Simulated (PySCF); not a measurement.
# C₄H₁₂Si₂: NMR shielding calculation

System: C₄H₁₂Si₂.
Method: GIAO PBE0/pcSseg-1 NMR shielding, non-relativistic, IEF-PCM dimethylsulfoxide (PySCF 2.14.0).

The geometry comes from this level: PBE0-D3(BJ)/def2-SVP. It belongs to a series of runs on one base structure; here: solvent dimethylsulfoxide. Figures and captions count atoms from 1; the log counts them from 0 in places.

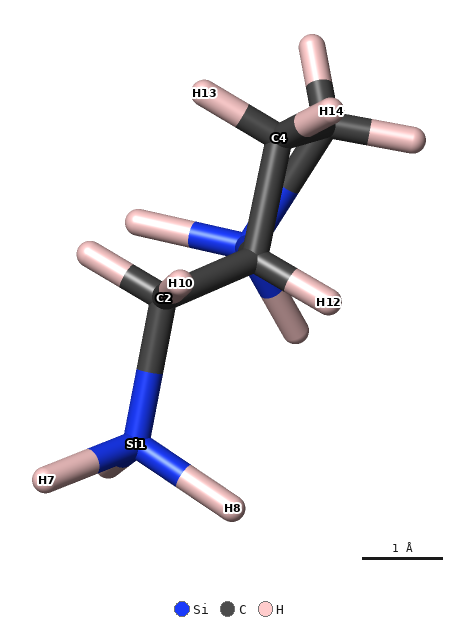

The input geometry (stick view, seen at an oblique angle; atoms are numbered from 1 in the order of the input).

**Input**
```
{"job": {"kind": "nmr", "xc": "PBE0", "basis": "pcSseg-1", "solvent": "dimethylsulfoxide", "pop": false}, "charge": 0, "multiplicity": 1}
Si     2.666471    -0.288691    -0.696447
C      0.974784    -1.086874    -0.462005
C     -0.065167    -0.111529     0.062308
C     -1.537855    -0.597534     0.181319
C     -2.305191     0.736651    -0.000602
Si    -0.773892     1.356545    -0.929999
H      3.663441    -1.267619    -1.230601
H      3.176908     0.249299     0.603740
H      2.554550     0.853811    -1.658902
H      1.081563    -1.956670     0.212195
H      0.658840    -1.494475    -1.439130
H      0.244673     0.289091     1.045746
H     -1.760793    -1.274776    -0.661288
H     -1.764557    -1.152807     1.108050
H     -3.286577     0.673004    -0.490043
H     -2.426320     1.264036     0.959212
H     -0.262493     2.748849    -0.727957
H     -0.826856     1.069435    -2.398867
```

The first line tells a small driver script what to run in PySCF; the rest is the geometry in Å.

Launched with:
```bash
OMP_NUM_THREADS=1 python <driver script> task.json out
```

**The program's output**
```
coarse grid: 15032 points
cycle   1  E = -738.0383963934  dE =  2.822e-01  |g| = 4.123e-01  |ddm| = 3.666e+00
cycle   2  E = -738.0110367506  dE =  2.736e-02  |g| = 5.199e-01  |ddm| = 8.967e-01
cycle   3  E = -738.0845789602  dE = -7.354e-02  |g| = 3.706e-02  |ddm| = 5.451e-01
cycle   4  E = -738.0848262949  dE = -2.473e-04  |g| = 2.047e-02  |ddm| = 5.328e-02
cycle   5  E = -738.0849246858  dE = -9.839e-05  |g| = 3.870e-03  |ddm| = 1.984e-02
cycle   6  E = -738.0849280101  dE = -3.324e-06  |g| = 5.908e-04  |ddm| = 3.598e-03
final grid: 133152 points
cycle   7  E = -738.1214153003  dE = -2.472e-05  |g| = 7.229e-03  |ddm| = 2.603e-02
cycle   8  E = -738.1214053282  dE =  9.972e-06  |g| = 9.458e-03  |ddm| = 1.641e-02
cycle   9  E = -738.1214294507  dE = -2.412e-05  |g| = 4.721e-04  |ddm| = 9.112e-03
cycle  10  E = -738.1214294877  dE = -3.705e-08  |g| = 1.961e-04  |ddm| = 5.487e-04
cycle  11  E = -738.1214294969  dE = -9.144e-09  |g| = 3.752e-05  |ddm| = 1.760e-04
cycle  12  E = -738.1214294972  dE = -2.970e-10  |g| = 9.355e-06  |ddm| = 5.112e-05
```

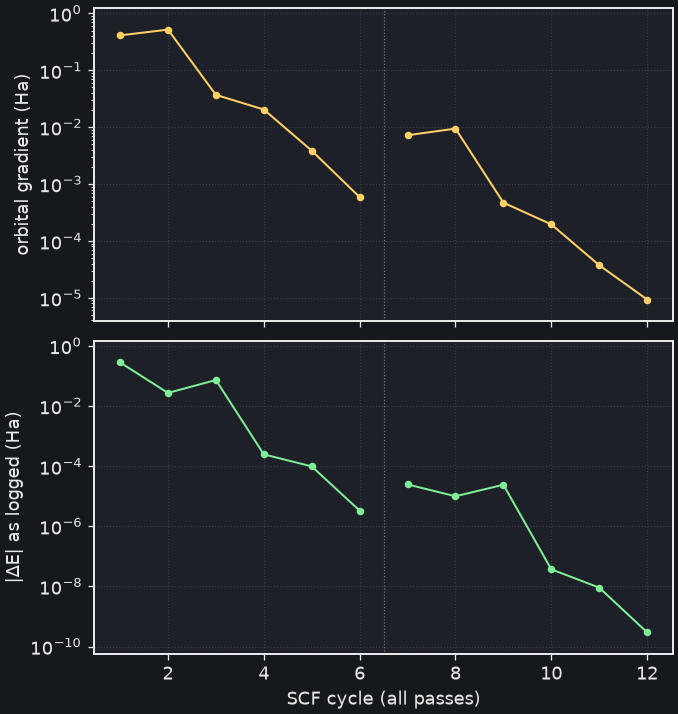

Convergence of the self-consistent field: orbital gradient and size of the energy change against the SCF cycle. The dotted line marks the change from a coarse to the final integration grid. The first 6 cycles use a coarse grid, the final grid takes over at cycle 7, and the field converges after 12 cycles in all.

```
converged SCF energy = -738.1214294972

GIAO shielding tensors (ppm)
atom      isotropic    diamagn.    paramagn.     s11        s22        s33       span
  0 Si     417.777     878.714    -460.937    387.530    395.635    470.164     82.634
  1 C      171.880     247.820     -75.940    157.559    165.816    192.265     34.706
  2 C      158.287     252.138     -93.851    130.536    161.584    182.741     52.206
  3 C      148.950     250.525    -101.575    127.214    144.779    174.857     47.642
  4 C      178.138     255.987     -77.848    158.442    182.020    193.952     35.509
  5 Si     374.267     880.496    -506.229    345.585    355.702    421.513     75.928
  6 H       27.447      27.646      -0.199     24.173     24.906     33.263      9.090
  7 H       27.642      28.569      -0.928     24.409     25.886     32.630      8.220
  8 H       27.676      28.668      -0.993     24.206     27.109     31.713      7.507
  9 H       30.126      30.120       0.006     25.151     28.305     36.922     11.770
 10 H       30.435      30.750      -0.315     25.956     29.742     35.607      9.650
 11 H       29.637      33.705      -4.067     25.289     30.660     32.963      7.674
 12 H       29.338      32.370      -3.032     25.963     29.097     32.955      6.991
 13 H       28.624      31.080      -2.456     23.955     26.670     35.246     11.291
 14 H       30.312      29.677       0.635     25.616     27.060     38.262     12.646
 15 H       30.083      31.023      -0.940     26.384     27.619     36.245      9.861
 16 H       26.384      29.487      -3.103     22.698     24.489     31.967      9.269
 17 H       26.864      30.097      -3.233     24.293     25.783     30.515      6.221
```

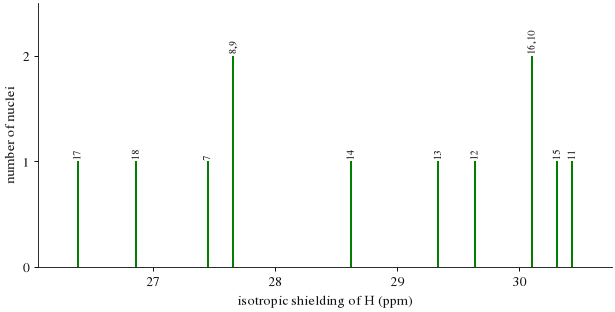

Isotropic shieldings of the hydrogen nuclei in this fixed geometry, labelled by atom number; shielding grows to the right, so chemical shift grows to the left. The least shielded is H17 (26.4 ppm), the most shielded H11 (30.4 ppm).

**Key numbers**

```tsv
quantity	value
outcome	converged
total energy	−738.121429 hartree
HOMO	−7.50 eV
LUMO	0.43 eV
dipole moment	1.31 D
isotropic shielding, Si	374.3 to 417.8 ppm
isotropic shielding, C	148.9 to 178.1 ppm
isotropic shielding, H	26.4 to 30.4 ppm
hardware	1 CPU thread, shared host
wall time	51 s
peak memory	0.97 GiB
```

Hardware used: one thread of Intel Xeon at 2.5 GHz. The machine was shared with other jobs.
